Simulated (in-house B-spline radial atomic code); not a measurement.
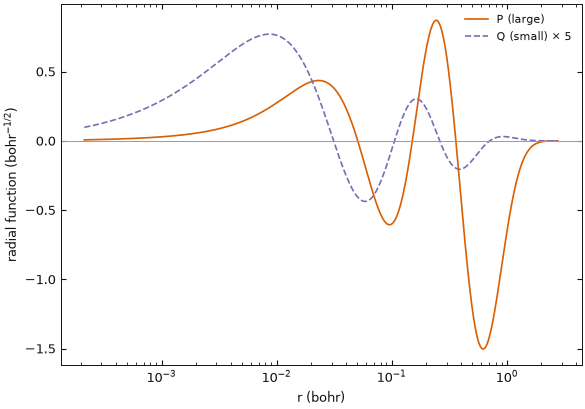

System: the plutonium ion Pu¹⁷⁺, configuration [Xe] 4f14 5d9 (open shells shared over both j by 2j + 1). The calculation used an in-house B-spline radial code at this level: Dirac-Hartree-Fock, average of configuration, Fermi nucleus, basis-set limit.

```
Z = 94
electrons = 77.0
configuration = [Xe] 4f14 5d9
hamiltonian = dirac
method = hf
spin_polarised = False
nucleus = fermi
rms_radius = 5.8948
mass_number = 244
atomic_mass = 244.064204401
speed_of_light = 137.035999084
```

The plot shows the large and small radial components of one occupied spinor.

> Which spinor (n, l, j) is it?

It is 5p1/2. The spinor has κ = 1: the large component has l = 1 and 3 radial nodes (r = 0.0507, 0.151 and 0.361 bohr), the small one has l = 0. The small component carries 0.12 % of the norm; ⟨r⟩ = 0.654 bohr and the eigenvalue is −609.8 eV. The nodes of P give n − l − 1 and its extent picks the shell; Q has as many nodes as P for κ < 0 and one more for κ > 0.

Cost: a run of the calculation behind this took 1.4 s on one thread (processor not recorded).
